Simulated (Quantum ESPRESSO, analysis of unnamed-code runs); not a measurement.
# V_N in BN (F-43m): configuration coordinates (+2/+1) (Quantum ESPRESSO), part 2 of 2

How strongly does a change of charge (+2/+1) at V_N couple to the lattice of BN (F-43m)? Model: a cell of 64 host atoms with 1 N taken out.

Quantum ESPRESSO 7.5; Quantum ESPRESSO plane-wave DFT, PBE, GBRV 1.5 PBE potentials; two charge states of a defect supercell and the line between their minima.

So far: The structure; Relaxation at charge +2.

**3. Relaxation at charge +1**

Level of this step: Quantum ESPRESSO plane-wave DFT, PBE, GBRV 1.5 PBE potentials; relaxation of all atoms of a defect supercell at fixed charge in a uniform background (Quantum ESPRESSO).

The state with one electron more starts from the ideal cell with other random displacements.

pw.in

```
&CONTROL
  calculation = 'relax'
  prefix = 'pwscf'
  outdir = './tmp'
  pseudo_dir = './pseudo'
  tprnfor = .true.
  disk_io = 'low'
  nstep = 90
  forc_conv_thr = 0.00047
  etot_conv_thr = 0.0001
/
&SYSTEM
  ibrav = 0
  nat = 63
  ntyp = 2
  ecutwfc = 45
  ecutrho = 360
  nbnd = 133
  occupations = 'smearing'
  smearing = 'fd'
  degauss = 0.00073499
  tot_charge = 1
  nosym = .true.
/
&ELECTRONS
  conv_thr = 6d-08
  electron_maxstep = 100
  mixing_beta = 0.5
/
&IONS
  ion_dynamics = 'bfgs'
/
ATOMIC_SPECIES
B     10.8100 b_pbe_v1.4.uspp.F.UPF
N     14.0070 n_pbe_v1.2.uspp.F.UPF
CELL_PARAMETERS angstrom
   7.2487577821    0.0000000000    0.0000000000
   0.0000000000    0.0000000000   -7.2487577821
   0.0000000000    7.2487577821    0.0000000000
ATOMIC_POSITIONS crystal
B     -0.0011662096   -0.0019648813   -0.0028597356
B      0.0019998885    0.2488786689    0.2497088293
[... 3 atom lines left out ...]
N      0.1288882696    0.3773697376    0.1280717928
[... 4 atom lines left out ...]
B      0.2468680956    0.2520107763    0.4996551378
[... 6 atom lines left out ...]
B      0.2490477117    0.5001706742    0.2515379130
[... 11 atom lines left out ...]
N      0.3757836020    0.6244818464    0.6195917089
[... 2 atom lines left out ...]
B      0.5006920366    0.2468360717    0.2499885049
[... 22 atom lines left out ...]
B      0.5004437739    0.5006182582    0.5006140488
[... 6 atom lines left out ...]
N      0.8796719671    0.8766126442    0.8754488986
K_POINTS gamma
```

Started as:

```
OMP_NUM_THREADS=1 mpirun -n 4 pw.x -in pw.in > pw.out
```

The program printed:

```text
[shortened: banners, details of potentials and solvers, and blank lines are left out]
[banner, memory and clock lines left out]
     gamma-point specific algorithms are used
     bravais-lattice index     =            0
     lattice parameter (alat)  =      13.6982  a.u.
     unit-cell volume          =    2570.3210 (a.u.)^3
     number of atoms/cell      =           63
     number of atomic types    =            2
     number of electrons       =       250.00
     number of Kohn-Sham states=          133
     kinetic-energy cutoff     =      45.0000  Ry
     charge density cutoff     =     360.0000  Ry
     scf convergence threshold =      6.0E-08
     mixing beta               =       0.5000
     number of iterations used =            8  plain     mixing
     energy convergence thresh.=      1.0E-04
     force convergence thresh. =      4.7E-04
     Exchange-correlation= SLA  PW   PBE  PBE
                           (   1   4   3   4   0   0   0)
     nstep                     =           90
     crystal axes: (cart. coord. in units of alat)
               a(1) = (   1.000000   0.000000   0.000000 )
               a(2) = (   0.000000   0.000000  -1.000000 )
               a(3) = (   0.000000   1.000000   0.000000 )
     PseudoPot. # 1 for B  read from file:
     b_pbe_v1.4.uspp.F.UPF
     Pseudo is Ultrasoft + core correction, Zval =  3.0
     PseudoPot. # 2 for N  read from file:
     n_pbe_v1.2.uspp.F.UPF
     Pseudo is Ultrasoft + core correction, Zval =  5.0
     atomic species   valence    mass     pseudopotential
     B                 3.00    10.81000     B ( 1.00)
     N                 5.00    14.00700     N ( 1.00)
     No symmetry found
[...]
new trust radius        =       0.0915639286 bohr
[...]
ATOMIC_POSITIONS (crystal)
B               -0.0001360220       -0.0001707980       -0.0017621314
[...]
Self-consistent Calculation
[...]
k = 0.0000 0.0000 0.0000 (  6567 PWs)   bands (ev):
[...]
the Fermi energy is    14.3639 ev
!    total energy              =    -834.99055217 Ry
[...]
convergence has been achieved in   6 iterations
     Forces acting on atoms (cartesian axes, Ry/au):
[...]
Total force =     0.007285     Total SCF correction =     0.000091
[...]
number of scf cycles    =   6
     number of bfgs steps    =   5
     energy             old  =    -834.9902689838 Ry
     energy             new  =    -834.9905521706 Ry
     CASE: energy            _new < energy            _old
     new trust radius        =       0.0027775199 bohr
[...]
ATOMIC_POSITIONS (crystal)
[...]
Self-consistent Calculation
[...]
k = 0.0000 0.0000 0.0000 (  6567 PWs)   bands (ev):
    -9.2451  -7.3924  -7.3919  -7.3913  -7.3582  -7.3577  -7.0348  -5.7586
[...]
the Fermi energy is    14.3614 ev
!    total energy              =    -834.99061338 Ry
[...]
convergence has been achieved in   6 iterations
     Forces acting on atoms (cartesian axes, Ry/au):
     atom    1 type  1   force =    -0.00001365   -0.00010818    0.00014849
[...]
Total force =     0.001606     Total SCF correction =     0.000021
[...]
bfgs converged in   8 scf cycles and   7 bfgs steps
[...]
End of BFGS Geometry Optimization
     Final energy             =    -834.9906133771 Ry
[...]
ATOMIC_POSITIONS (crystal)
B                0.0000279100        0.0000120745       -0.0003094495
```

Relaxation path:

```
step  energy less that of the first step (eV)
   0                                   0.0000
   1                                  -0.9980
   2                                  -1.1231
   3                                  -1.1805
   4                                  -1.1951
   5                                  -1.1989
   6                                  -1.1996
   7                                  -1.1998
```

The atoms that moved most (Å):

```
atom      dx      dy      dz  length
 B18  -0.057  -0.079  -0.064   0.117
 B11  -0.043   0.067   0.081   0.113
 B56   0.063   0.059  -0.062   0.106
 B33   0.061  -0.067   0.042   0.100
 N21   0.031   0.047   0.005   0.057
 B16  -0.035   0.013  -0.022   0.043
 N52  -0.039   0.000   0.019   0.043
 N45  -0.019  -0.036   0.004   0.040
```

Levels next to the filling edge at the end (bands from 1, the run's own zero):

| spin | band | energy (eV) | filled by count |
| --- | --- | --- | --- |
| both | 121 | 8.921 | yes |
| both | 122 | 10.535 | yes |
| both | 123 | 10.535 | yes |
| both | 124 | 10.535 | yes |
| both | 125 | 10.763 | yes |
| both | 126 | 15.441 | no |
| both | 127 | 15.441 | no |
| both | 128 | 15.602 | no |
| both | 129 | 15.606 | no |
| both | 130 | 15.606 | no |

First to last step the energy falls by 1.200 eV; the largest move, 0.12 Å, is that of B18.

**4. Single points along the line**

The straight line between the two minima reduces the change of structure to one coordinate; points past both ends test how harmonic the wells are.

R(λ) = R₀ + λ (R₁ − R₀), centre of mass held: λ = 0 is the minimum of charge +1, λ = 1 that of charge +2. One of the runs, charge +2 at λ = 0:

pw.in

```
&CONTROL
  calculation = 'scf'
  prefix = 'pwscf'
  outdir = './tmp'
  pseudo_dir = './pseudo'
  tprnfor = .true.
  disk_io = 'low'
/
&SYSTEM
  ibrav = 0
  nat = 63
  ntyp = 2
  ecutwfc = 45
  ecutrho = 360
  nbnd = 133
  occupations = 'smearing'
  smearing = 'fd'
  degauss = 0.00073499
  nspin = 2
  starting_magnetization(1) = 0.1667
  starting_magnetization(2) = 0.1
  tot_magnetization = 1
  tot_charge = 2
  nosym = .true.
/
&ELECTRONS
  conv_thr = 6d-08
  electron_maxstep = 100
  mixing_beta = 0.3
  startingpot = 'file'
  startingwfc = 'file'
/
ATOMIC_SPECIES
B     10.8100 b_pbe_v1.4.uspp.F.UPF
N     14.0070 n_pbe_v1.2.uspp.F.UPF
CELL_PARAMETERS angstrom
   7.2487577821    0.0000000000    0.0000000000
   0.0000000000    0.0000000000   -7.2487577821
   0.0000000000    7.2487577821    0.0000000000
ATOMIC_POSITIONS crystal
B      0.0000279100    0.0000120745   -0.0003094495
B     -0.0000677156    0.2505360947    0.2502531820
[... 8 atom lines left out ...]
B      0.2408843252    0.2408698463    0.5088388853
[... 1 atom line left out ...]
N      0.1265330585    0.3750513804    0.6232254280
[... 4 atom lines left out ...]
B      0.2411434759    0.5090442264    0.2406963169
[... 11 atom lines left out ...]
N      0.3750764024    0.6235615403    0.6231578222
[... 2 atom lines left out ...]
B      0.5090739850    0.2410412231    0.2407300612
[... 22 atom lines left out ...]
B      0.5092003751    0.5091175939    0.5087250278
[... 6 atom lines left out ...]
N      0.8750584847    0.8750185218    0.8746839710
K_POINTS gamma
```

The program printed:

```text
[shortened: banners, details of potentials and solvers, and blank lines are left out]
[banner, memory and clock lines left out]
     gamma-point specific algorithms are used
     bravais-lattice index     =            0
     lattice parameter (alat)  =      13.6982  a.u.
     unit-cell volume          =    2570.3210 (a.u.)^3
     number of atoms/cell      =           63
     number of atomic types    =            2
     number of electrons       =       249.00 (up: 125.00, down: 124.00)
     number of Kohn-Sham states=          133
     kinetic-energy cutoff     =      45.0000  Ry
     charge density cutoff     =     360.0000  Ry
     scf convergence threshold =      6.0E-08
     mixing beta               =       0.3000
     number of iterations used =            8  plain     mixing
     Exchange-correlation= SLA  PW   PBE  PBE
                           (   1   4   3   4   0   0   0)
     crystal axes: (cart. coord. in units of alat)
[...]
total energy              =    -835.30125033 Ry
     estimated scf accuracy    <       2.37656805 Ry
     total magnetization       =     1.00 Bohr mag/cell
[...]
iteration # 20     ecut=    45.00 Ry     beta= 0.30
[...]
k = 0.0000 0.0000 0.0000 (  6567 PWs)   bands (ev):
    -9.2043  -7.3979  -7.3973  -7.3967  -7.2948  -7.2943  -6.9683  -5.8048
[...]
k = 0.0000 0.0000 0.0000 (  6567 PWs)   bands (ev):
    -9.1870  -7.3775  -7.3769  -7.3763  -7.2853  -7.2848  -6.9501  -5.7820
[...]
the spin up/dw Fermi energies are    11.0307   10.6592 ev
!    total energy              =    -835.77650932 Ry
     estimated scf accuracy    <       0.00000002 Ry
[...]
total magnetization       =     1.00 Bohr mag/cell
     absolute magnetization    =     1.06 Bohr mag/cell
     convergence has been achieved in  20 iterations
     Forces acting on atoms (cartesian axes, Ry/au):
     atom    1 type  1   force =    -0.00266463   -0.00280679    0.00280280
[...]
Total force =     0.238913     Total SCF correction =     0.000216
```

Energies over each state's relaxed minimum (eV):

| λ | Q (amu½ Å) | charge +2 | charge +1 |
| --- | --- | --- | --- |
| -0.4 | -0.365 | 0.9238 * | 0.1040 |
| 0 | 0.000 | 0.7120 | 0.0000 |
| 0.5 | 0.456 | 0.1739 | 0.1525 |
| 1 | 0.912 | 0.0000 | 0.5728 |
| 1.4 | 1.276 | 0.1040 | 1.0613 |

A star marks a point with partly filled levels or a much changed spin density, which may lie on another state.

**5. Configuration-coordinate diagram**

Each curve is fitted by a parabola E = ½ Ω² Q² through its minimum; S = relaxation energy / ħΩ. Starred points are left out of the fits.

ΔQ = 0.912 amu½ Å, ΔR = 0.277 Å, modal mass 10.8 amu.

```csv
state,ħΩ (meV),relaxation energy (eV),S,largest miss (meV)
charge +2,84.5,0.712,8.43,9.6
charge +1,74.3,0.573,7.70,23.5
```

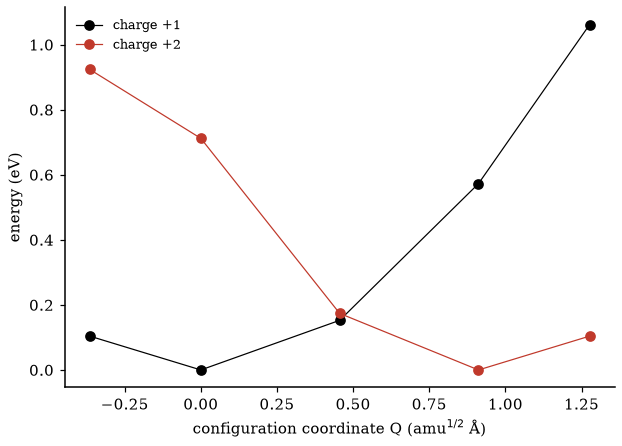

The computed points of both states, each from its own minimum.

**6. Summary of results**

| Quantity | Value |
| --- | --- |
| ΔQ | 0.91 amu½ Å |
| relaxation energy of charge plus 2 | 0.71 eV |
| relaxation energy of charge plus 1 | 0.57 eV |
| Huang–Rhys factor of charge plus 1 | 7.7 |

What this shows: The change of charge moves the atoms by ΔQ = 0.91 amu½ Å, and the cell's lattice takes up 0.71 eV (charge +2) and 0.57 eV (charge +1). From the minimum of charge +1 to that of charge +2 the largest moves are 0.13 to 0.14 Å, by 4 B atoms, 1.7 Å from the defect's centre. These are differences at fixed charge from uncorrected cell energies; ions beyond the cell can't answer, so in an ionic host they are too small. No level is placed here, since that needs the host's edges and a correction. Limits: one start from small random displacements, which can miss a deeper distorted minimum; one cell of 63 atoms at the zone centre, images 7.2 Å apart; that one point can miss the host's band edges, so a level near an edge may be bound by the sampling alone; PBE makes the gap too small and tends to spread out bound carriers.

[Logs are printed without paths, hosts, clocks, repeated set-up lines and the standing remarks that a program may print on its own settings, such as how far it seeks lower states.]

[Hosts, paths, dates, database ids (printed as entryN), source tags and the programs' standing remarks are cut or masked in the printed files.]
